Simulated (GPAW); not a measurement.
# Conductance along a series: cyanobenzenedithiol between two Pd chains

Wanted: the trend of the zero-bias conductance over a family of junctions, cyanobenzenedithiol between two Pd chains.

Main program and level: GPAW 26.7.0; GPAW LCAO, PAW setups; Landauer transmission from Green's functions with principal layers (ASE), zero bias.

## (1) The starting structure

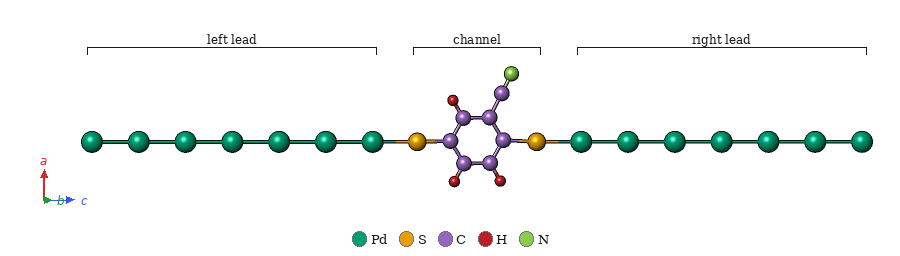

Start, viewed from the side, with the c axis across the page; palladium teal, sulfur orange, carbon purple, hydrogen red, nitrogen green.

The cell holds 27 atoms: 14 Pd, 2 S, 7 C, 3 H and 1 N. Its edges and angles: a = 13.715 Å, b = 9.000 Å, c = 43.643 Å, α = 90.0°, β = 90.0°, γ = 90.0°. Regions: left lead, 7 atoms (7 Pd); channel, 13 atoms (2 S, 7 C, 3 H and 1 N); right lead, 7 atoms (7 Pd). Vacuum lies along a and b. The structure is stacked along c, and the current runs across the ab planes.

## (2) Junction, box 13.7 × 9 Å, bond direction share 0

Each member tilts the metal-anchor bond further from the wire's axis (share 0) towards the direction that the anchor's hydrogen or lone pair had (share 1); basis and functional stay.

run.py reads:

```python
import json
import numpy as np
from ase import Atoms
from ase.transport.calculators import TransportCalculator
from gpaw import GPAW, FermiDirac
from gpaw.lcao.tools import get_lcao_hamiltonian
from scipy.linalg import eigh

# The junction with lead layers at both ends, along the third cell vector
device = Atoms(
    ['Pd', 'Pd', 'Pd', 'Pd', 'Pd', 'Pd', 'Pd', 'S', 'C', 'H', 'H', 'C', 'C', 'C', 'C', 'H', 'C', 'C', 'N', 'S', 'Pd', 'Pd', 'Pd', 'Pd', 'Pd', 'Pd', 'Pd'],
    positions=[
        [6.85749, 4.50000, 1.25000],
        [6.85749, 4.50000, 3.75000],
        [6.85749, 4.50000, 6.25000],
        [6.85749, 4.50000, 8.75000],
        [6.85749, 4.50000, 11.25000],
        [6.85749, 4.50000, 13.75000],
        [6.85749, 4.50000, 16.25000],
        [6.85749, 4.50000, 18.63000],
        [6.90164, 4.48503, 20.40703],
        [9.05490, 4.50483, 20.53633],
        [4.75015, 4.49722, 20.61434],
        [8.11839, 4.49178, 21.09266],
        [5.70891, 4.49028, 21.12978],
        [8.14741, 4.49154, 22.49800],
        [5.73053, 4.48916, 22.52773],
        [4.78372, 4.49541, 23.06593],
        [9.42663, 4.49830, 23.14613],
        [6.94594, 4.48283, 23.22578],
        [10.46498, 4.48537, 23.66414],
        [6.85749, 4.50000, 25.01258],
        [6.85749, 4.50000, 27.39258],
        [6.85749, 4.50000, 29.89258],
        [6.85749, 4.50000, 32.39258],
        [6.85749, 4.50000, 34.89258],
        [6.85749, 4.50000, 37.39258],
        [6.85749, 4.50000, 39.89258],
        [6.85749, 4.50000, 42.39258]],
    cell=[[13.71498, 0.0, 0.0], [0.0, 9.0, 0.0], [0.0, 0.0, 43.64258]],
    pbc=True)

# One principal layer of the lead: the first 5 atoms of the device
lead = Atoms(
    ['Pd', 'Pd', 'Pd', 'Pd', 'Pd'],
    positions=[
        [6.85749, 4.50000, 1.25000],
        [6.85749, 4.50000, 3.75000],
        [6.85749, 4.50000, 6.25000],
        [6.85749, 4.50000, 8.75000],
        [6.85749, 4.50000, 11.25000]],
    cell=[[13.71498, 0.0, 0.0], [0.0, 9.0, 0.0], [0.0, 0.0, 12.5]],
    pbc=True)

settings = dict(mode='lcao', basis='dzp', xc='LDA', h=0.18,
                occupations=FermiDirac(0.1), maxiter=250,
                mixer=dict(beta=0.1, nmaxold=8, weight=100.0),
                convergence=dict(density=0.0001))
energies = np.arange(-2, 2 + 1e-9, 0.05)
eta = 0.0001
n1, n2 = 1, 1
# k and -k transmit alike, so half of the mesh across the current serves
mesh = [(i, j) for i in range(n1) for j in range(n2) if (i, j) <= (-i % n1, -j % n2)]
weights = np.array([1 if (i, j) == (-i % n1, -j % n2) else 2 for i, j in mesh]) / (n1 * n2)

# [... helper functions left out ...]
fermi_lead = ground_state(lead, (1, 1, 9), 'lead.txt')
fermi_device = ground_state(device, (1, 1, 2), 'device.txt')
# [... loop over the mesh left out, but for ...]
        # Shift the lead onto the potential of the device's first layer
        shift = ((H[:, 0, 0] - H0[:, 0, 0]) / S0[0, 0]).real.mean()
# [...]
kT = 8.617333e-5 * 200
bias = [0.1, 0.2, 0.5, 1.0, 1.5, 2.0]
# [... integrals and printing left out ...]
```

Run with:

```sh
$ OMP_NUM_THREADS=1 OPENBLAS_NUM_THREADS=1 python run.py
```

Output:

```text
basis functions: device 523, principal layer 135
Fermi level: lead -4.7706 eV, device -4.7154 eV; lead shifted by -0.0014 eV
largest coupling past the next layer 1.19e-04 eV, largest misfit of the first layer 0.074 eV
  E-E_F (eV)   T (one spin)  [channel counts left out]
    -2.000    4.6997e-01
    -1.950    4.8232e-01
    -1.900    2.6234e-01
    -1.850    6.3910e-01
    -1.800    6.5277e-01
    -1.750    6.8197e-01
    -1.700    7.1164e-01
    -1.650    7.3855e-01
    -1.600    7.6179e-01
    -1.550    7.8136e-01
    -1.500    7.9763e-01
    -1.450    8.1110e-01
    -1.400    8.2234e-01
    -1.350    8.3188e-01
    -1.300    8.4035e-01
    -1.250    8.4839e-01
[...]
1.650    6.3531e-05
     1.700    5.6147e-05
     1.750    4.8752e-05
     1.800    4.1424e-05
     1.850    3.4253e-05
     1.900    2.7348e-05
     1.950    2.0835e-05
     2.000    1.4864e-05
conductance at 200 K: 0.88224 G0 a cell; thermopower 10.61 uV/K
current from the zero-bias T(E) at 0.1 V: 6.7385 uA
current from the zero-bias T(E) at 0.2 V: 12.737 uA
current from the zero-bias T(E) at 0.5 V: 25.189 uA
current from the zero-bias T(E) at 1.0 V: 45.218 uA
current from the zero-bias T(E) at 1.5 V: 65.192 uA
current from the zero-bias T(E) at 2.0 V: 83.734 uA
```

Wall time 20 min (1 thread of Intel Xeon Platinum 8259CL at 2.50GHz (Skylake/Cascade Lake), shared host); peak memory 3.2 GiB.

Numbers from this step:

```yaml
conductance: 0.8822 G₀
largest_coupling_past_the_next_principal_layer: 1.19e-4 eV
largest_misfit_of_the_first_principal_layer: 0.07385 eV
shift_that_aligns_the_lead: -0.001444 eV
basis_functions_of_the_junction: 523
basis_functions_of_a_principal_layer: 135
transmission_at_the_fermi_level_one_spin: 0.8996
```

One spin. The transmission, zone mean by energy, zero at the Fermi level:

```tsv
energy (eV)	transmission, zone mean
-2.0000	0.470
-1.7500	0.682
-1.5000	0.798
-1.2500	0.848
-1.0000	0.907
-0.7500	1.01
-0.5500	1.04
-0.5000	1.04
-0.2500	1.02
0.0000	0.900
0.2500	2.2e-4
0.5000	1.7e-4
0.7500	1.6e-4
1.0000	1.4e-4
1.2500	1.2e-4
1.5000	8.5e-5
1.7500	4.9e-5
2.0000	1.5e-5
```

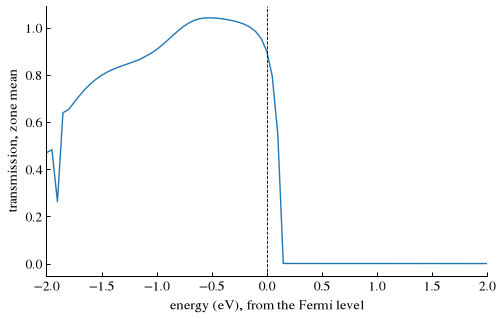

Transmission, zone mean, plotted against energy.

Not self-consistent under bias; the bias window is split evenly. The current through one cell, from the zero-bias transmission by bias:

```tsv
bias (V)	current through one cell, from the zero-bias transmission (μA)
0.100	6.74
0.200	12.7
0.500	25.2
1.000	45.2
1.500	65.2
2.000	83.7
```

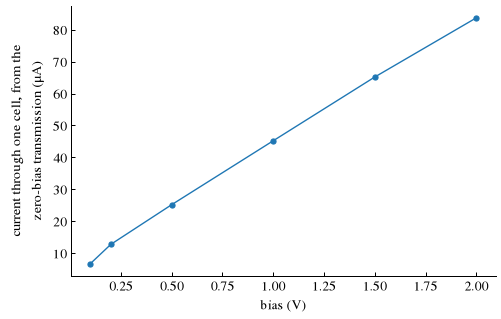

Current through one cell, from the zero-bias transmission against bias.

Transmission of the three most open eigenchannels against energy, zero at the Fermi level:

```tsv
energy (eV)	channel 1	channel 2	channel 3
-2.0000	0.456	0.0107	0.00343
-1.7500	0.664	0.0135	0.00428
-1.5000	0.776	0.0176	0.00402
-1.2500	0.825	0.0199	0.00350
-1.0000	0.881	0.0231	0.00279
-0.7500	0.973	0.0321	0.00170
-0.5000	0.994	0.0468	5.9e-4
-0.2500	0.952	0.0699	5.5e-4
0.0000	0.762	0.138	3.9e-4
0.2500	2.2e-4	1.1e-9	0
0.5000	1.7e-4	0	0
0.7500	1.6e-4	0	0
1.0000	1.4e-4	0	0
1.2500	1.2e-4	0	0
1.5000	8.5e-5	0	0
```

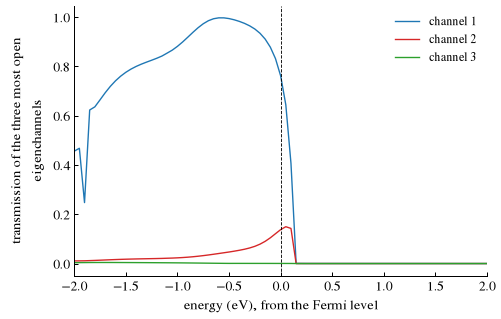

Transmission of the three most open eigenchannels against energy.

Couplings past the next layer reach 1.2e-4 eV, small enough to drop; the matrix elements of the cell's first layer differ from the bulk lead's by up to 0.074 eV. That layer keeps its own values in the calculation, and only beyond it is the lead taken as perfect. The Fermi levels of lead and junction count from different zeros of potential, one for each periodic cell; with both set to zero, the small remaining shift is what aligns them. By hand: G = 0.8822 × 77.48 μS = 68.4 μS, a resistance of 14.6 kΩ; at 0.1 V a linear junction would pass 6.84 μA, and the integral over the bias window gives 6.74 μA.

## (3) Junction, box 12.6 × 9 Å: share of the anchor's own bond direction = 0.25

The cell differs from the one that the last finished run ended in (a 13.715 → 12.553 Å, c 43.643 → 43.427 Å).

run.py reads:

```python
import json
import numpy as np
from ase import Atoms
from ase.transport.calculators import TransportCalculator
from gpaw import GPAW, FermiDirac
from gpaw.lcao.tools import get_lcao_hamiltonian
from scipy.linalg import eigh

# The junction with lead layers at both ends, along the third cell vector
device = Atoms(
    ['Pd', 'Pd', 'Pd', 'Pd', 'Pd', 'Pd', 'Pd', 'S', 'C', 'H', 'H', 'C', 'C', 'C', 'C', 'H', 'C', 'C', 'N', 'S', 'Pd', 'Pd', 'Pd', 'Pd', 'Pd', 'Pd', 'Pd'],
    positions=[
        [6.27649, 4.50000, 1.25000],
        [6.27649, 4.50000, 3.75000],
        [6.27649, 4.50000, 6.25000],
        [6.27649, 4.50000, 8.75000],
        [6.27649, 4.50000, 11.25000],
        [6.27649, 4.50000, 13.75000],
        [6.27649, 4.50000, 16.25000],
        [5.70904, 4.92757, 18.52147],
        [5.74842, 4.90269, 20.29850],
        [7.90130, 4.92384, 20.43372],
        [3.59636, 4.91166, 20.50007],
        [6.96331, 4.90678, 20.98744],
        [4.55374, 4.90275, 21.01806],
        [6.98854, 4.89870, 22.39283],
        [4.57159, 4.89383, 22.41603],
        [3.62333, 4.89616, 22.95170],
        [8.26600, 4.90307, 23.04444],
        [5.78513, 4.88476, 23.11731],
        [9.30297, 4.88824, 23.56518],
        [5.69185, 4.89185, 24.90393],
        [6.27649, 4.50000, 27.17748],
        [6.27649, 4.50000, 29.67748],
        [6.27649, 4.50000, 32.17748],
        [6.27649, 4.50000, 34.67748],
        [6.27649, 4.50000, 37.17748],
        [6.27649, 4.50000, 39.67748],
        [6.27649, 4.50000, 42.17748]],
    cell=[[12.55297, 0.0, 0.0], [0.0, 9.0, 0.0], [0.0, 0.0, 43.42748]],
    pbc=True)

# One principal layer of the lead: the first 5 atoms of the device
lead = Atoms(
    ['Pd', 'Pd', 'Pd', 'Pd', 'Pd'],
    positions=[
        [6.27649, 4.50000, 1.25000],
        [6.27649, 4.50000, 3.75000],
        [6.27649, 4.50000, 6.25000],
        [6.27649, 4.50000, 8.75000],
        [6.27649, 4.50000, 11.25000]],
    cell=[[12.55297, 0.0, 0.0], [0.0, 9.0, 0.0], [0.0, 0.0, 12.5]],
    pbc=True)

settings = dict(mode='lcao', basis='dzp', xc='LDA', h=0.18,
                occupations=FermiDirac(0.1), maxiter=250,
                mixer=dict(beta=0.1, nmaxold=8, weight=100.0),
                convergence=dict(density=0.0001))
energies = np.arange(-2, 2 + 1e-9, 0.05)
eta = 0.0001
n1, n2 = 1, 1
# k and -k transmit alike, so half of the mesh across the current serves
mesh = [(i, j) for i in range(n1) for j in range(n2) if (i, j) <= (-i % n1, -j % n2)]
weights = np.array([1 if (i, j) == (-i % n1, -j % n2) else 2 for i, j in mesh]) / (n1 * n2)

# [... helper functions left out ...]
fermi_lead = ground_state(lead, (1, 1, 9), 'lead.txt')
fermi_device = ground_state(device, (1, 1, 2), 'device.txt')
# [... loop over the mesh left out, but for ...]
        # Shift the lead onto the potential of the device's first layer
        shift = ((H[:, 0, 0] - H0[:, 0, 0]) / S0[0, 0]).real.mean()
# [...]
kT = 8.617333e-5 * 200
bias = [0.1, 0.2, 0.5, 1.0, 1.5, 2.0]
# [... integrals and printing left out ...]
```

Output:

```text
basis functions: device 523, principal layer 135
Fermi level: lead -4.7052 eV, device -4.6358 eV; lead shifted by -0.0016 eV
largest coupling past the next layer 1.19e-04 eV, largest misfit of the first layer 0.081 eV
  E-E_F (eV)   T (one spin)  [channel counts left out]
    -2.000    4.7348e-01
    -1.950    5.0630e-01
    -1.900    4.7415e-01
    -1.850    6.8132e-01
    -1.800    7.0817e-01
    -1.750    7.5175e-01
    -1.700    7.9310e-01
    -1.650    8.2841e-01
    -1.600    8.5625e-01
    -1.550    8.7704e-01
    -1.500    8.9150e-01
    -1.450    9.0057e-01
    -1.400    9.0521e-01
    -1.350    9.0624e-01
    -1.300    9.0434e-01
    -1.250    8.9997e-01
[...]
1.650    7.3905e-06
     1.700    4.2992e-06
     1.750    1.9134e-06
     1.800    4.1017e-07
     1.850    7.5633e-09
     1.900    9.7701e-07
     1.950    3.6611e-06
     2.000    8.5001e-06
conductance at 200 K: 0.8378 G0 a cell; thermopower 11.42 uV/K
current from the zero-bias T(E) at 0.1 V: 6.4006 uA
current from the zero-bias T(E) at 0.2 V: 12.135 uA
current from the zero-bias T(E) at 0.5 V: 24.244 uA
current from the zero-bias T(E) at 1.0 V: 43.502 uA
current from the zero-bias T(E) at 1.5 V: 62.613 uA
current from the zero-bias T(E) at 2.0 V: 78.237 uA
```

Run time: 19 min. Hardware: 1 thread; peak memory 2.9 GiB.

Numbers from this step:

```
conductance                                 : 0.8378 G₀
largest misfit of the first principal layer : 0.08098 eV
shift that aligns the lead                  : -0.001613 eV
transmission at the Fermi level (one spin)  : 0.8544
```

One spin. The transmission, zone mean by energy, zero at the Fermi level:

```tsv
energy (eV)	transmission, zone mean
-2.0000	0.473
-1.7500	0.752
-1.5000	0.891
-1.3500	0.906
-1.2500	0.900
-1.0000	0.687
-0.7500	0.911
-0.6000	1.03
-0.5000	1.02
-0.2500	0.986
0.0000	0.854
0.2500	0.00127
0.5000	7.9e-5
0.7500	8.5e-5
1.0000	6.8e-5
1.2500	4.4e-5
1.5000	2.0e-5
1.7500	1.9e-6
2.0000	8.5e-6
```

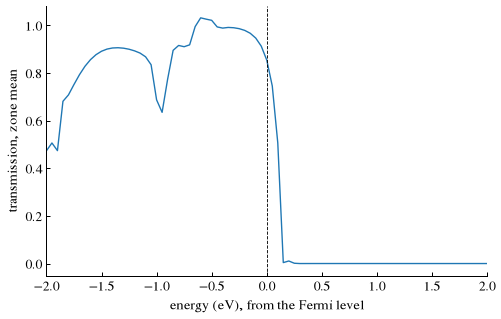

Transmission, zone mean, plotted against energy.

Not self-consistent under bias; the bias window is split evenly. Table of current through one cell, from the zero-bias transmission by bias:

```tsv
bias (V)	current through one cell, from the zero-bias transmission (μA)
0.100	6.40
0.200	12.1
0.500	24.2
1.000	43.5
1.500	62.6
2.000	78.2
```

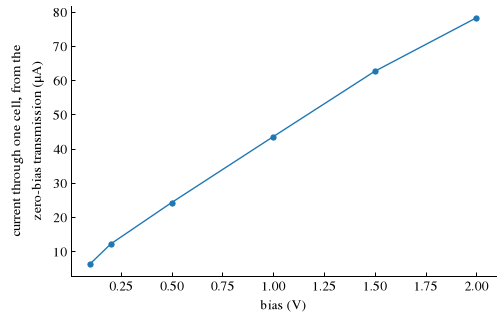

Current through one cell, from the zero-bias transmission, plotted against bias.

The transmission of the three most open eigenchannels by energy, zero at the Fermi level:

```tsv
energy (eV)	channel 1	channel 2	channel 3
-2.0000	0.461	0.00762	0.00449
-1.7500	0.734	0.0116	0.00570
-1.5000	0.867	0.0194	0.00486
-1.2500	0.874	0.0216	0.00431
-1.0000	0.668	0.0151	0.00407
-0.7500	0.886	0.0218	0.00248
-0.5000	0.974	0.0467	7.6e-4
-0.2500	0.915	0.0707	9.2e-4
0.0000	0.764	0.0901	7.2e-4
0.2500	0.00127	1.7e-10	0
0.5000	7.9e-5	0	0
```

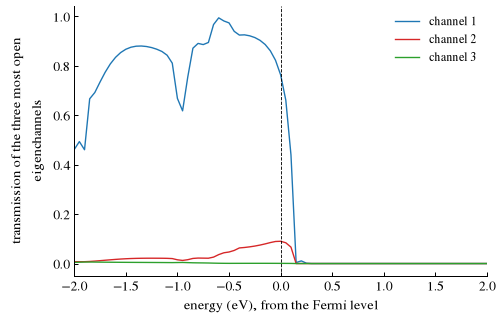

Transmission of the three most open eigenchannels against energy.

The conductance, 0.838 G₀, lies 5.0 % below that of the member before.

## (4) Junction, box 13.2 × 9 Å: share of the anchor's own bond direction = 0.5

The cell differs from the one that the last finished run ended in (a 12.553 → 13.205 Å, c 43.427 → 42.518 Å).

run.py reads:

```python
import json
import numpy as np
from ase import Atoms
from ase.transport.calculators import TransportCalculator
from gpaw import GPAW, FermiDirac
from gpaw.lcao.tools import get_lcao_hamiltonian
from scipy.linalg import eigh

# The junction with lead layers at both ends, along the third cell vector
device = Atoms(
    ['Pd', 'Pd', 'Pd', 'Pd', 'Pd', 'Pd', 'Pd', 'S', 'C', 'H', 'H', 'C', 'C', 'C', 'C', 'H', 'C', 'C', 'N', 'S', 'Pd', 'Pd', 'Pd', 'Pd', 'Pd', 'Pd', 'Pd'],
    positions=[
        [6.60247, 4.50000, 1.25000],
        [6.60247, 4.50000, 3.75000],
        [6.60247, 4.50000, 6.25000],
        [6.60247, 4.50000, 8.75000],
        [6.60247, 4.50000, 11.25000],
        [6.60247, 4.50000, 13.75000],
        [6.60247, 4.50000, 16.25000],
        [5.36851, 5.43221, 18.05907],
        [5.40265, 5.39288, 19.83594],
        [7.55510, 5.41592, 19.97774],
        [3.25000, 5.39721, 20.03117],
        [6.61549, 5.39303, 20.52851],
        [4.20585, 5.38540, 20.55191],
        [6.63656, 5.37351, 21.93385],
        [4.21957, 5.36509, 21.94981],
        [3.26972, 5.36172, 22.48266],
        [7.91208, 5.37433, 22.58927],
        [5.43103, 5.35198, 22.65461],
        [8.94752, 5.35669, 23.11296],
        [5.33244, 5.34434, 24.44094],
        [6.60247, 4.50000, 26.26809],
        [6.60247, 4.50000, 28.76809],
        [6.60247, 4.50000, 31.26809],
        [6.60247, 4.50000, 33.76809],
        [6.60247, 4.50000, 36.26809],
        [6.60247, 4.50000, 38.76809],
        [6.60247, 4.50000, 41.26809]],
    cell=[[13.20494, 0.0, 0.0], [0.0, 9.0, 0.0], [0.0, 0.0, 42.51809]],
    pbc=True)

# One principal layer of the lead: the first 5 atoms of the device
lead = Atoms(
    ['Pd', 'Pd', 'Pd', 'Pd', 'Pd'],
    positions=[
        [6.60247, 4.50000, 1.25000],
        [6.60247, 4.50000, 3.75000],
        [6.60247, 4.50000, 6.25000],
        [6.60247, 4.50000, 8.75000],
        [6.60247, 4.50000, 11.25000]],
    cell=[[13.20494, 0.0, 0.0], [0.0, 9.0, 0.0], [0.0, 0.0, 12.5]],
    pbc=True)

settings = dict(mode='lcao', basis='dzp', xc='LDA', h=0.18,
                occupations=FermiDirac(0.1), maxiter=250,
                mixer=dict(beta=0.1, nmaxold=8, weight=100.0),
                convergence=dict(density=0.0001))
energies = np.arange(-2, 2 + 1e-9, 0.05)
eta = 0.0001
n1, n2 = 1, 1
# k and -k transmit alike, so half of the mesh across the current serves
mesh = [(i, j) for i in range(n1) for j in range(n2) if (i, j) <= (-i % n1, -j % n2)]
weights = np.array([1 if (i, j) == (-i % n1, -j % n2) else 2 for i, j in mesh]) / (n1 * n2)

# [... helper functions left out ...]
fermi_lead = ground_state(lead, (1, 1, 9), 'lead.txt')
fermi_device = ground_state(device, (1, 1, 2), 'device.txt')
# [... loop over the mesh left out, but for ...]
        # Shift the lead onto the potential of the device's first layer
        shift = ((H[:, 0, 0] - H0[:, 0, 0]) / S0[0, 0]).real.mean()
# [...]
kT = 8.617333e-5 * 200
bias = [0.1, 0.2, 0.5, 1.0, 1.5, 2.0]
# [... integrals and printing left out ...]
```

Output:

```text
basis functions: device 523, principal layer 135
Fermi level: lead -4.7433 eV, device -4.6486 eV; lead shifted by -0.0006 eV
largest coupling past the next layer 1.19e-04 eV, largest misfit of the first layer 0.081 eV
  E-E_F (eV)   T (one spin)  [channel counts left out]
    -2.000    6.7934e-01
    -1.950    7.3357e-01
    -1.900    9.4350e-01
[...]
1.950    3.9862e-04
     2.000    4.4642e-04
conductance at 200 K: 0.82655 G0 a cell; thermopower 4.697 uV/K
current from the zero-bias T(E) at 0.1 V: 6.35 uA
current from the zero-bias T(E) at 0.2 V: 12.299 uA
current from the zero-bias T(E) at 0.5 V: 25.238 uA
current from the zero-bias T(E) at 1.0 V: 40.399 uA
current from the zero-bias T(E) at 1.5 V: 56.171 uA
current from the zero-bias T(E) at 2.0 V: 66.683 uA
```

Elapsed: 19 min, on 1 thread; peak memory 3 GiB.

One spin. The transmission, zone mean by energy, zero at the Fermi level:

```tsv
energy (eV)	transmission, zone mean
-2.0000	0.679
-1.7500	0.983
-1.6000	1.01
-1.5000	1.01
-1.2500	0.791
-1.0000	0.326
-0.8500	0.699
-0.7500	0.615
-0.5500	1.02
-0.5000	1.01
-0.2500	0.766
-0.0500	0.853
0.0000	0.836
0.2000	0.346
0.2500	0.0341
0.5000	7.1e-4
0.7500	1.8e-4
1.0000	1.1e-4
1.2500	1.2e-4
1.5000	1.7e-4
1.7500	2.6e-4
2.0000	4.5e-4
```

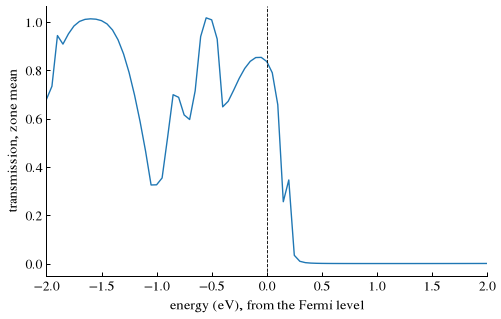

Transmission, zone mean, plotted against energy.

The conductance, 0.827 G₀, lies 1.3 % below that of the member before.

(Continued in part 2 of 2.)

[Logs are printed without paths, hosts, clocks, repeated set-up lines and the standing remarks that a program may print on its own settings, such as how far it seeks lower states.]

[Hosts, paths, dates, database ids (printed as entryN), source tags and the programs' standing remarks are cut or masked in the printed files.]
